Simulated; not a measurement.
# MgTiB4: what a guessed cell relaxes into, part 2 of 3

Aim: relax a trial structure of MgTiB4 and see where it ends.

DFT PBE, scalar-relativistic, plane waves, PAW.

## (3) Rough relaxation on the coarse mesh

input.yaml

```yaml
crystal:
  lattice:
    - [2.72878787, 0.0, 0.0]
    - [-1.36439393, 2.36319961, 0.0]
    - [0.0, 0.0, 10.85966372]
  atoms:
    - { symbol: Mg, position: [0.33333333, 0.66666667, 0.0] }
    - { symbol: Ti, position: [0.0, 0.0, 0.5] }
    - { symbol: B, position: [0.0, 0.0, 0.81277509] }
    - { symbol: B, position: [0.0, 0.0, 0.18722491] }
    - { symbol: B, position: [0.33333333, 0.66666667, 0.32542747] }
    - { symbol: B, position: [0.33333333, 0.66666667, 0.67457253] }
basis:
  ecutwfc: 420
kpoints:
  mp_grid: { grid: [6, 6, 2] }
hamiltonian:
  xc: pbe
scf:
  occupations: { method: gaussian, width: 0.1 }
  lower_state_search: "off"
output:
  forces: true
  stress: true
  eigenvalues: true
relax:
  adjacent_minimum: "off"
  f_tol: 0.04
  max_steps: 70
  cell: { stress_tol: 0.4 }
```

The run is started by

```sh
$ dft run input.yaml --threads 1 --pin off --max-ram 2560MiB --backend cpu --events-out ev --progress --plain --runs-dir out
```

Log:

```text
Warning: RAYON_NUM_THREADS=1 ignored (pool sized by the plan → 1); use --threads N
Engine: dft, x86_64-unknown-linux-gnu
Pseudopotentials: kind: paw
Pseudopotential: Mg, paw, valence charge 10, recommended cutoff 420 eV (normal), Mg.paw
Pseudopotential: Ti, paw, valence charge 12, recommended cutoff 420 eV (normal), Ti.paw
Pseudopotential: B, paw, valence charge 3, recommended cutoff 420 eV (normal), B.paw
Functional definition: PBE
  parameter kappa = 0.804
  parameter beta = 0.06672455060314922
  exchange = pbe_x(kappa = kappa, mu = beta*pi^2/3)
  correlation = pbe_c(beta = beta)
Crystal: 6 atoms, lattice volume = 70.030 Å³
Basis set: ecut = 420 eV, 1375 PW (Γ), exchange–correlation on 40×40×150 points (8 copies of the dense FFT grid, shifted against one another)
Bands: 23, of which v1, the nominal top of the filled ones, is band 17 counted from 1 (16 counted from 0)
Symmetry: 12 space group operations
Space group: P-6m2 (ITA 187), of the structure as read, at distance tolerance 4.1e-5 Å
k-points: 14 of 72 (time reversal used)
Non-local potential: Mg, projectors of the file, l = 0: 3, l = 1: 2, l = 2: 1
Non-local potential: Ti, projectors of the file, l = 0: 3, l = 1: 2, l = 2: 3, l = 3: 1
Non-local potential: B, projectors of the file, l = 0: 2, l = 1: 2, l = 2: 1
PAW form: soft (Blöchl's): semilocal exchange-correlation on the pseudo side does not see the compensation charge
PAW one-centre angular grid: Mg, 110 points (default); XC on 64 Gauss nodes
PAW one-centre angular grid: Ti, 590 points (default); XC on 64 Gauss nodes
PAW one-centre angular grid: B, 110 points (default); XC on 64 Gauss nodes
Initial density: superposition of atomic densities (neutral atoms: chi_scale 0, normalization atom), corrected by the library's trained network
Initial wavefunctions: pseudopotential atomic-orbital guess
Functional: x = pbe(κ = 0.804, μ = 0.2195149727645171), c = pbe(β = 0.06672455060314922)
SCF iter   1: F=—  HF=-5041.061840 eV  |F-HF|=—  |Δ(HF+E_count)|=         —  Δρ=1.40e-2  dr2=1.41e0  ethr=1.77e-3  ⟨swp⟩=5.2  Hψ=1400  notcnv=0
preconditioner: auto → none  [metal: Δε(μ)=0.076 eV  Ē_g=6.245 eV  σ=0.100 eV  W_gap=0.38  n_scr=8 (ndim 8)  ℏωp=18.8 eV  f_vac=0.000  D(μ)=3.20/eV (n_scr^D=26)  sad-step TF]
SCF iter   2: F=—  HF=-5041.077616 eV  |F-HF|=—  |Δ(HF+E_count)|=   1.58e-2  Δρ=1.99e-2  dr2=2.01e0  ethr=1.77e-3  ⟨swp⟩=2.0  Hψ=493  notcnv=0  defer=9
SCF iter   3: F=—  HF=-5041.070804 eV  |F-HF|=—  |Δ(HF+E_count)|=   6.81e-3  Δρ=1.90e-2  dr2=1.82e0  ethr=1.77e-3  ⟨swp⟩=1.0  Hψ=305  notcnv=0  defer=9
SCF iter   4: F=—  HF=-5041.063392 eV  |F-HF|=—  |Δ(HF+E_count)|=   7.41e-3  Δρ=1.80e-2  dr2=1.62e0  ethr=1.77e-3  ⟨swp⟩=1.0  Hψ=305  notcnv=0  defer=9
SCF iter   5: F=—  HF=-5041.047764 eV  |F-HF|=—  |Δ(HF+E_count)|=   1.56e-2  Δρ=1.59e-2  dr2=1.21e0  ethr=1.77e-3  ⟨swp⟩=1.0  Hψ=305  notcnv=0  defer=9
SCF iter   6: F=—  HF=-5041.011757 eV  |F-HF|=—  |Δ(HF+E_count)|=   3.60e-2  Δρ=1.04e-2  dr2=4.12e-1  ethr=1.77e-3  ⟨swp⟩=1.1  Hψ=307  notcnv=0  defer=9
SCF iter   7: F=—  HF=-5040.991655 eV  |F-HF|=—  |Δ(HF+E_count)|=   2.01e-2  Δρ=3.78e-3  dr2=1.74e-2  ethr=1.21e-3  ⟨swp⟩=2.0  Hψ=366  notcnv=0  defer=9
SCF iter   8: F=—  HF=-5040.990999 eV  |F-HF|=—  |Δ(HF+E_count)|=   6.56e-4  Δρ=1.69e-3  dr2=6.09e-3  ethr=5.12e-5  ⟨swp⟩=1.6  Hψ=447  notcnv=0  defer=2
SCF iter   9: F=—  HF=-5040.990897 eV  |F-HF|=—  |Δ(HF+E_count)|=   1.02e-4  Δρ=6.87e-4  dr2=4.78e-4  ethr=1.79e-5  ⟨swp⟩=1.3  Hψ=319  notcnv=0  defer=1
SCF iter  10: F=—  HF=-5040.990957 eV  |F-HF|=—  |Δ(HF+E_count)|=   6.05e-5  Δρ=2.34e-4  dr2=6.66e-5  ethr=1.41e-6  ⟨swp⟩=1.3  Hψ=308  notcnv=0  defer=1
SCF iter  11: F=—  HF=-5040.990980 eV  |F-HF|=—  |Δ(HF+E_count)|=   2.30e-5  Δρ=5.19e-5  dr2=1.98e-6  ethr=1.96e-7  ⟨swp⟩=1.2  Hψ=319  notcnv=0  defer=1
SCF iter  12: F=—  HF=-5040.990981 eV  |F-HF|=—  |Δ(HF+E_count)|=   4.95e-7  Δρ=7.19e-6  dr2=1.45e-7  ethr=5.82e-9  ⟨swp⟩=2.0  Hψ=423  notcnv=0  defer=1
SCF iter  13: F=-5040.990981 eV  HF=-5040.990981 eV  |F-HF|=1.26e-10  |Δ(HF+E_count)|=   1.09e-9  Δρ=1.75e-6  dr2=1.24e-9  ethr=2.94e-10  ⟨swp⟩=6.8  Hψ=1150  notcnv=0
SCF 1 converged in 13 iterations: F = -5040.990981 eV  dr2 = 1.24e-9
relax step   1: F+E_penalty+E_count = -5040.99098060 eV  Δ(F+E_penalty+E_count) = +0.000e0 eV  max|allowed force component| = 2.073e0 eV/Å  Δτ_max = 0.0000 Å  P = -16.215 GPa  Ω = 70.030 Å³  (13 SCF iters, dr2 threshold 1.00e-7 eV, accepted)
Crystal: 6 atoms, lattice volume = 66.250 Å³
Basis set: ecut = 420 eV, 1289 PW (Γ), exchange–correlation on 40×40×150 points (8 copies of the dense FFT grid, shifted against one another)
Initial density: handed on by an earlier stage of this run
Initial wavefunctions: those handed on with the density
SCF iter   1: F=—  HF=-5042.344228 eV  |F-HF|=—  |Δ(HF+E_count)|=         —  Δρ=2.22e-2  dr2=1.30e0  ethr=3.10e-3  ⟨swp⟩=5.4  Hψ=1353  notcnv=0
preconditioner: auto → none  [metal: Δε(μ)=0.037 eV  Ē_g=6.553 eV  σ=0.100 eV  W_gap=0.20  n_scr=8 (ndim 8)  ℏωp=19.4 eV  f_vac=0.000  D(μ)=3.41/eV (n_scr^D=40)]
SCF iter   2: F=—  HF=-5042.241105 eV  |F-HF|=—  |Δ(HF+E_count)|=   1.03e-1  Δρ=5.73e-3  dr2=6.09e-2  ethr=3.10e-3  ⟨swp⟩=2.0  Hψ=482  notcnv=0  defer=14
SCF iter   3: F=—  HF=-5042.229085 eV  |F-HF|=—  |Δ(HF+E_count)|=   1.20e-2  Δρ=3.88e-3  dr2=1.95e-2  ethr=1.79e-4  ⟨swp⟩=2.0  Hψ=472  notcnv=0  defer=21
SCF iter   4: F=—  HF=-5042.227420 eV  |F-HF|=—  |Δ(HF+E_count)|=   1.66e-3  Δρ=1.70e-3  dr2=1.26e-2  ethr=5.74e-5  ⟨swp⟩=2.0  Hψ=378  notcnv=0  defer=21
SCF iter   5: F=—  HF=-5042.226821 eV  |F-HF|=—  |Δ(HF+E_count)|=   5.99e-4  Δρ=4.59e-4  dr2=1.47e-4  ethr=3.71e-5  ⟨swp⟩=1.1  Hψ=320  notcnv=0  defer=21
SCF iter   6: F=—  HF=-5042.226831 eV  |F-HF|=—  |Δ(HF+E_count)|=   9.28e-6  Δρ=2.53e-4  dr2=1.38e-4  ethr=4.32e-7  ⟨swp⟩=2.1  Hψ=457  notcnv=0  defer=21
SCF iter   7: F=—  HF=-5042.226828 eV  |F-HF|=—  |Δ(HF+E_count)|=   3.14e-6  Δρ=1.36e-4  dr2=4.84e-5  ethr=4.06e-7  ⟨swp⟩=1.0  Hψ=301  notcnv=0  defer=21
SCF iter   8: F=—  HF=-5042.226826 eV  |F-HF|=—  |Δ(HF+E_count)|=   1.90e-6  Δρ=5.63e-5  dr2=9.39e-6  ethr=1.42e-7  ⟨swp⟩=1.1  Hψ=302  notcnv=0  defer=21
SCF iter   9: F=-5042.226825 eV  HF=-5042.226825 eV  |F-HF|=1.21e-7  |Δ(HF+E_count)|=   4.97e-7  Δρ=6.65e-6  dr2=1.31e-7  ethr=1.76e-9  ⟨swp⟩=6.3  Hψ=1362  notcnv=0
SCF 2 converged in 9 iterations: F = -5042.226825 eV  dr2 = 1.31e-7
relax step   2: F+E_penalty+E_count = -5042.22682509 eV  Δ(F+E_penalty+E_count) = -1.236e0 eV  max|allowed force component| = 2.071e0 eV/Å  Δτ_max = 0.0725 Å  P = -11.221 GPa  Ω = 66.250 Å³  energy of the carried Pulay correction = +2.890e-3 eV  (9 SCF iters, dr2 threshold 6.00e-7 eV, accepted)
Crystal: 6 atoms, lattice volume = 63.359 Å³
Basis set: ecut = 420 eV, 1239 PW (Γ), exchange–correlation on 40×40×150 points (8 copies of the dense FFT grid, shifted against one another)
SCF iter   1: F=—  HF=-5043.583741 eV  |F-HF|=—  |Δ(HF+E_count)|=         —  Δρ=2.58e-2  dr2=1.48e0  ethr=3.10e-3  ⟨swp⟩=5.6  Hψ=1384  notcnv=0
preconditioner: auto → none  [insulator: Δε(μ)=0.181 eV  Ē_g=6.706 eV  σ=0.100 eV  W_gap=0.62  n_scr=6 (ndim 8)  ℏωp=19.8 eV  f_vac=0.000  D(μ)=3.29/eV (n_scr^D=38)  ε∞_Penn≈9.7]
SCF iter   2: F=—  HF=-5043.423313 eV  |F-HF|=—  |Δ(HF+E_count)|=   1.60e-1  Δρ=1.09e-2  dr2=3.46e-1  ethr=3.10e-3  ⟨swp⟩=2.0  Hψ=500  notcnv=0  defer=21
SCF iter   3: F=—  HF=-5043.416551 eV  |F-HF|=—  |Δ(HF+E_count)|=   6.76e-3  Δρ=5.48e-3  dr2=1.03e-1  ethr=1.02e-3  ⟨swp⟩=2.0  Hψ=409  notcnv=0  defer=21
SCF iter   4: F=—  HF=-5043.403095 eV  |F-HF|=—  |Δ(HF+E_count)|=   1.35e-2  Δρ=2.72e-3  dr2=1.95e-2  ethr=3.02e-4  ⟨swp⟩=2.0  Hψ=468  notcnv=0  defer=21
SCF iter   5: F=—  HF=-5043.401896 eV  |F-HF|=—  |Δ(HF+E_count)|=   1.20e-3  Δρ=8.18e-4  dr2=8.97e-4  ethr=5.74e-5  ⟨swp⟩=1.2  Hψ=348  notcnv=0  defer=21
SCF iter   6: F=—  HF=-5043.401860 eV  |F-HF|=—  |Δ(HF+E_count)|=   3.65e-5  Δρ=1.91e-4  dr2=1.88e-5  ethr=2.64e-6  ⟨swp⟩=1.7  Hψ=347  notcnv=0  defer=21
SCF iter   7: F=—  HF=-5043.401863 eV  |F-HF|=—  |Δ(HF+E_count)|=   3.71e-6  Δρ=2.89e-5  dr2=2.33e-7  ethr=1.76e-9  ⟨swp⟩=6.9  Hψ=1692  notcnv=0
SCF iter   8: F=-5043.401863 eV  HF=-5043.401863 eV  |F-HF|=5.47e-9  |Δ(HF+E_count)|=   1.51e-7  Δρ=7.02e-6  dr2=1.38e-8  ethr=6.85e-10  ⟨swp⟩=2.6  Hψ=1011  notcnv=0
the search or the solves at the SCF's close seem to have found levels that the self-consistency loop had missed (the run counts 1). By its estimate they hold under 1e-12 electrons; where the run keeps them, the occupations were computed again with them
SCF 3 converged in 8 iterations: F = -5043.401863 eV  dr2 = 1.38e-8
relax step   3: F+E_penalty+E_count = -5043.40186342 eV  Δ(F+E_penalty+E_count) = -1.175e0 eV  max|allowed force component| = 1.496e0 eV/Å  Δτ_max = 0.1069 Å  P = -5.268 GPa  Ω = 63.359 Å³  energy of the carried Pulay correction = +5.211e-3 eV  (8 SCF iters, dr2 threshold 6.00e-7 eV, accepted)
[... from here on, the SCF cycles and remarks between the steps are left out ...]
relax step   4: F+E_penalty+E_count = -5044.32170125 eV  Δ(F+E_penalty+E_count) = -9.198e-1 eV  max|allowed force component| = 1.365e0 eV/Å  Δτ_max = 0.0890 Å  P = -0.441 GPa  Ω = 61.774 Å³  energy of the carried Pulay correction = +6.527e-3 eV  (9 SCF iters, dr2 threshold 6.00e-7 eV, accepted)
relax step   5: F+E_penalty+E_count = -5045.45266792 eV  Δ(F+E_penalty+E_count) = -1.131e0 eV  max|allowed force component| = 1.616e0 eV/Å  Δτ_max = 0.0873 Å  P = +2.253 GPa  Ω = 60.892 Å³  energy of the carried Pulay correction = +7.272e-3 eV  (8 SCF iters, dr2 threshold 6.00e-7 eV, accepted)
relax step   6: F+E_penalty+E_count = -5046.44879921 eV  Δ(F+E_penalty+E_count) = -9.961e-1 eV  max|allowed force component| = 1.213e0 eV/Å  Δτ_max = 0.0947 Å  P = +5.715 GPa  Ω = 60.065 Å³  energy of the carried Pulay correction = +7.982e-3 eV  (8 SCF iters, dr2 threshold 6.00e-7 eV, accepted)
relax step   7: F+E_penalty+E_count = -5046.70790210 eV  Δ(F+E_penalty+E_count) = -2.591e-1 eV  max|allowed force component| = 9.359e-1 eV/Å  Δτ_max = 0.1955 Å  P = +5.793 GPa  Ω = 61.281 Å³  energy of the carried Pulay correction = +6.942e-3 eV  (8 SCF iters, dr2 threshold 6.00e-7 eV, accepted)
relax step   8: F+E_penalty+E_count = -5046.79642556 eV  Δ(F+E_penalty+E_count) = -8.852e-2 eV  max|allowed force component| = 4.574e-1 eV/Å  Δτ_max = 0.0433 Å  P = -7.539 GPa  Ω = 65.985 Å³  energy of the carried Pulay correction = +3.098e-3 eV  (7 SCF iters, dr2 threshold 6.00e-7 eV, accepted)
relax step   9: F+E_penalty+E_count = -5046.89201801 eV  Δ(F+E_penalty+E_count) = -9.559e-2 eV  max|allowed force component| = 7.806e-2 eV/Å  Δτ_max = 0.0072 Å  P = +1.368 GPa  Ω = 62.170 Å³  energy of the carried Pulay correction = +6.195e-3 eV  (6 SCF iters, dr2 threshold 6.00e-7 eV, accepted)
relax step  10: F+E_penalty+E_count = -5046.89556101 eV  Δ(F+E_penalty+E_count) = -3.543e-3 eV  max|allowed force component| = 3.866e-2 eV/Å  Δτ_max = 0.0118 Å  P = +0.068 GPa  Ω = 62.765 Å³  energy of the carried Pulay correction = +5.700e-3 eV  (6 SCF iters, dr2 threshold 6.00e-7 eV, accepted)
relax step  11: F+E_penalty+E_count = -5046.91504561 eV  Δ(F+E_penalty+E_count) = -1.948e-2 eV  max|allowed force component| = 3.402e-2 eV/Å  Δτ_max = 0.0000 Å  P = +0.436 GPa  Ω = 62.765 Å³  stress off target by 6.95e-1 GPa  SCF on the basis re-selected at this cell (its energy is not comparable with the rows above)  (6 SCF iters)
relax step  12: F+E_penalty+E_count = -5046.91538186 eV  Δ(F+E_penalty+E_count) = -3.363e-4 eV  max|allowed force component| = 2.086e-2 eV/Å  Δτ_max = 0.0054 Å  P = -0.025 GPa  Ω = 62.946 Å³  energy of the carried Pulay correction = -1.956e-4 eV  (6 SCF iters, dr2 threshold 6.00e-7 eV, accepted)
iter 1 solved again at ethr=7.21e-8 eV; its pass at ethr=3.10e-3 eV (dr2=2.45e-5 eV) is discarded
SCF iter   1: F=—  HF=-5046.915793 eV  |F-HF|=—  |Δ(HF+E_count)|=         —  Δρ=4.94e-5  dr2=5.17e-8  ethr=7.21e-8  ⟨swp⟩=3.1  Hψ=2295  notcnv=0
preconditioner: auto → none  [insulator: Δε(μ)=0.109 eV  Ē_g=6.886 eV  σ=0.100 eV  W_gap=0.54  n_scr=12 (ndim 8)  ℏωp=19.9 eV  f_vac=0.000  D(μ)=1.99/eV (n_scr^D=6)  ε∞_Penn≈9.3]
SCF iter   2: F=—  HF=-5046.915802 eV  |F-HF|=—  |Δ(HF+E_count)|=   9.10e-6  Δρ=2.48e-5  dr2=1.46e-8  ethr=1.52e-10  ⟨swp⟩=2.7  Hψ=584  notcnv=0
SCF iter   3: F=—  HF=-5046.915804 eV  |F-HF|=—  |Δ(HF+E_count)|=   1.63e-6  Δρ=3.36e-6  dr2=3.15e-8  ethr=4.30e-11  ⟨swp⟩=2.0  Hψ=443  notcnv=0
iter 4 did not close the SCF: its close was put off for the readings that it lacked (scf_convergence_deferred on its scf_iter line)
SCF iter   4: F=-5046.915804 eV  HF=-5046.915804 eV  |F-HF|=4.81e-9  |Δ(HF+E_count)|=   8.52e-9  Δρ=1.46e-6  dr2=1.52e-10  ethr=4.30e-11  ⟨swp⟩=1.9  Hψ=388  notcnv=0
iter 5 did not close the SCF: its close was put off for the readings that it lacked (scf_convergence_deferred on its scf_iter line)
SCF iter   5: F=-5046.915804 eV  HF=-5046.915804 eV  |F-HF|=5.91e-11  |Δ(HF+E_count)|=   4.85e-9  Δρ=2.58e-7  dr2=1.19e-10  ethr=1.00e-12  ⟨swp⟩=2.3  Hψ=472  notcnv=0
SCF iter   6: F=-5046.915804 eV  HF=-5046.915804 eV  |F-HF|=1.82e-12  |Δ(HF+E_count)|=  4.00e-11  Δρ=4.63e-8  dr2=1.06e-12  ethr=1.00e-12  ⟨swp⟩=2.6  Hψ=920  notcnv=0
SCF 13 converged in 6 iterations: F = -5046.915804 eV  dr2 = 1.06e-12
relax step  13: F+E_penalty+E_count = -5046.91580401 eV  Δ(F+E_penalty+E_count) = -4.221e-4 eV  max|allowed force component| = 2.093e-2 eV/Å  Δτ_max = 0.0000 Å  P = -0.023 GPa  Ω = 62.946 Å³  stress off target by 5.84e-2 GPa  SCF on the basis re-selected at this cell (its energy is not comparable with the rows above)  (6 SCF iters)
basis re-selected at this cell: Δ(F+E_penalty+E_count) = -4.221e-4 eV, ΔP = +0.002 GPa vs the last step (what re-selecting the basis moved, of the pressure what is left beyond the Pulay correction that the steps carried, after the strain that the cell walked since its last selection, with what the two solves' SCF thresholds leave and, on support functions, any second-order correction that the steps lacked; it is no measure of the basis error at this ecutwfc). This SCF's stress stands 5.84e-2 GPa from its target on what of the cell is left free (relax.cell.stress_tol is 4.00e-1 GPa) and its largest allowed force component is 2.09e-2 eV/Å (relax.f_tol is 4.00e-2 eV/Å): within both
SCF converged after 6 iterations
Free energy (F): -5046.915804 eV
Harris-Foulkes:  -5046.915804 eV  (|F-HF|=1.82e-12)
Internal energy: -5046.905835 eV  (E = F + TS)
E sigma→0 (E₀):  -5046.910819 eV
Entropy (-TS):   -0.009969 eV (-1.662 meV/atom)
Fermi energy:    9.699985 eV
--- Per-component energies (eV) ---
  E_band       = -456.675212
  E_kinetic    = 540.354271
  E_local      = -2600.305133  (includes V_loc(G=0)·N_el)
  E_nonlocal   = 150.082915
  E_hartree    = 986.510316
  E_xc         = -255.053139
  E_vxc        = -312.104255  (∫ρ·V_xc dr)
  E_paw        = -1653.460284  (= ΣΔE_a)
  E_vpaw       = -207.723701  (= ΣTr[D̂ρ^β])
  E_aug_tail   = 0.000091  (compensation charges beyond the density's cutoff)
  E_ewald      = -2215.034870
  E_smearing   = -0.009969  (= −TS)
  E_closure    = -0.000000  (closes the sum)
  Σ components = -5046.915804   (vs F -5046.915804, Δ=0.00e0)
--- Forces (eV/Å), atoms counted from 1 ---
  atom   1  Mg    -0.00000000    -0.00000000     0.00000000
  atom   2  Ti    -0.00000000     0.00000000     0.00000000
  atom   3  B      0.00000000    -0.00000000    -0.02093424
  atom   4  B      0.00000000    -0.00000000     0.02093424
  atom   5  B      0.00000000     0.00000000    -0.01110217
  atom   6  B      0.00000000     0.00000000     0.01110217
  max |Σ_I F_I| component: 8.33e-17 eV/Å
--- Stress (GPa, compression-positive) ---
       -0.058435      -0.000000       0.000000
       -0.000000      -0.058435       0.000000
        0.000000       0.000000       0.046950
  P = ⅓ Tr σ = -0.0233 GPa (-0.233 kbar)
--- Band table (eV; the first three rows and the last of 14) ---
  k-point 0: bands = ["-65.4288", "-46.7537", "-32.1886", "-32.1886", "-32.1264", "-22.9363", "-22.9363", "-22.9129", "-2.0384", "-1.0876", "2.8698", "6.4172", "7.2183", "10.0223", "10.0223", "10.0301", "10.0301", "11.2757", "11.6710", "11.6710", "13.4921", "13.4921", "16.2959"]
  k-point 1: bands = ["-65.4288", "-46.7537", "-32.1886", "-32.1886", "-32.1264", "-22.9363", "-22.9363", "-22.9129", "-1.7169", "-1.5551", "4.2120", "4.2926", "8.1328", "10.0140", "10.0140", "10.0275", "10.0275", "11.5376", "11.7066", "11.7066", "13.4676", "13.4676", "16.2028"]
  k-point 2: bands = ["-65.4277", "-46.7401", "-32.2006", "-32.1915", "-32.1247", "-23.0324", "-22.9583", "-22.8955", "-1.5425", "-0.6603", "3.4582", "6.7115", "7.4894", "8.5497", "8.7311", "9.3180", "9.7753", "10.3591", "11.5605", "12.0966", "12.7200", "13.3243", "16.3604"]
  k-point 13: bands = ["-65.4238", "-46.6921", "-32.2225", "-32.2217", "-32.1186", "-23.2043", "-23.1938", "-22.8347", "3.0723", "3.1231", "3.3205", "3.6382", "4.6397", "5.1186", "7.9800", "8.5071", "8.9169", "9.6659", "10.3180", "10.5091", "13.7899", "13.7989", "13.9304"]
--- Relaxed structure (11 steps of the walk, 11 accepted, 2 SCFs on fresh bases) ---
  F+E_penalty+E_count = -5046.91580401 eV   max|allowed force component| = 2.093e-2 eV/Å   (the final SCF, on the basis selected at the relaxed cell)
  cell:  # Å, volume = 62.9462 Å³
    - [3.0157191288881005, -3.190292302233975e-9, 0.0]
    - [-1.507859561681176, 2.611689377890919, 0.0]
    - [0.0, 0.0, 7.99202481081732]
  atoms:
    - { symbol: Mg, position: [0.33333333333333326, 0.6666666666666666, -2.1298676407226193e-19] }
    - { symbol: Ti, position: [-1.850371700815423e-17, 1.8503717008154225e-17, 0.5] }
    - { symbol: B, position: [-1.850371700815423e-17, 1.8503717008154225e-17, 0.7667233460183094] }
    - { symbol: B, position: [-1.850371700815423e-17, 1.8503717008154225e-17, 0.2332766539816907] }
    - { symbol: B, position: [0.33333333333333326, 0.6666666666666666, 0.2855204110286974] }
    - { symbol: B, position: [0.33333333333333326, 0.6666666666666666, 0.7144795889713026] }
```

It took 75 s on 1 thread of Intel Xeon at 2.50GHz (Skylake/Cascade Lake), shared host; peak memory 0.38 GiB.

The steps of the relaxation:

| step | E - E(step 1) (eV/cell) | largest force component (eV/Å) | pressure (GPa) | volume (Å³) |
| --- | --- | --- | --- | --- |
| 1 | 0.0000 | 2.0734 | -16.22 | 70.03 |
| 2 | -1.2358 | 2.0713 | -11.22 | 66.25 |
| 3 | -2.4109 | 1.4964 | -5.27 | 63.36 |
| 4 | -3.3307 | 1.3645 | -0.44 | 61.77 |
| 5 | -4.4617 | 1.6160 | 2.25 | 60.89 |
| 6 | -5.4578 | 1.2132 | 5.72 | 60.06 |
| 7 | -5.7169 | 0.9359 | 5.79 | 61.28 |
| 8 | -5.8054 | 0.4574 | -7.54 | 65.99 |
| 9 | -5.9010 | 0.0781 | 1.37 | 62.17 |
| 10 | -5.9046 | 0.0387 | 0.07 | 62.76 |
| 11 | -5.9241 | 0.0340 | 0.44 | 62.76 |
| 12 | -5.9244 | 0.0209 | -0.03 | 62.95 |
| 13 | -5.9248 | 0.0209 | -0.02 | 62.95 |

Step 1 is the start. Steps 11, 13 each repeat the geometry before them on a plane-wave basis chosen anew, so the energy can jump there without any move.

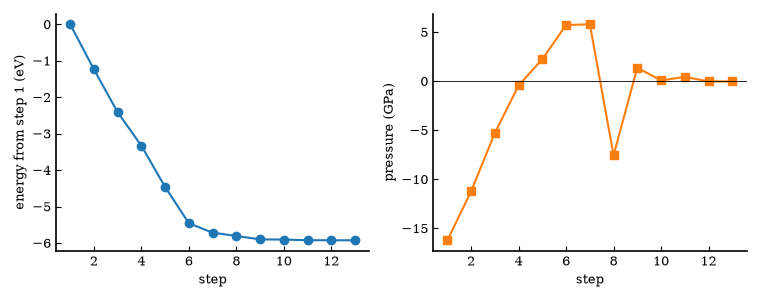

Energy and pressure along the relaxation.

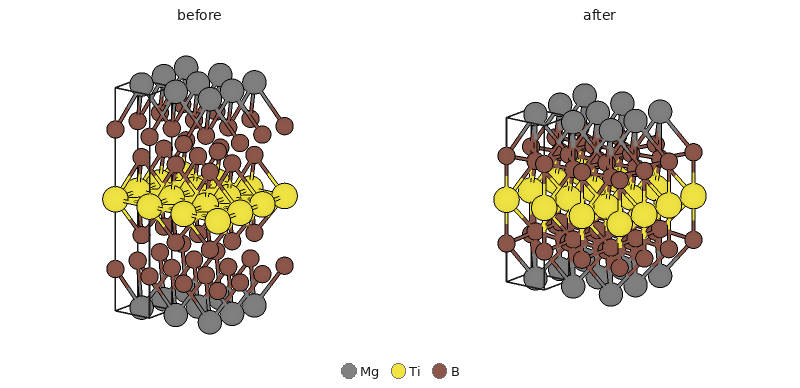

Before and after, at one scale.

|  | before | after | change |
| --- | --- | --- | --- |
| a (Å) | 2.729 | 3.016 | +10.5 % |
| b (Å) | 2.729 | 3.016 | +10.5 % |
| c (Å) | 10.860 | 7.992 | -26.4 % |
| volume (Å³/atom) | 11.67 | 10.49 | -10.1 % |
| shortest distance (Å) | 2.176 | 1.790 | -17.7 % |
| space group (0.01 Å) | P-6m2 | P-6m2 | same |

The run keeps the 12 symmetry operations of the start, so it could not have lowered the symmetry.

(Part 2 of 3 ends here.)
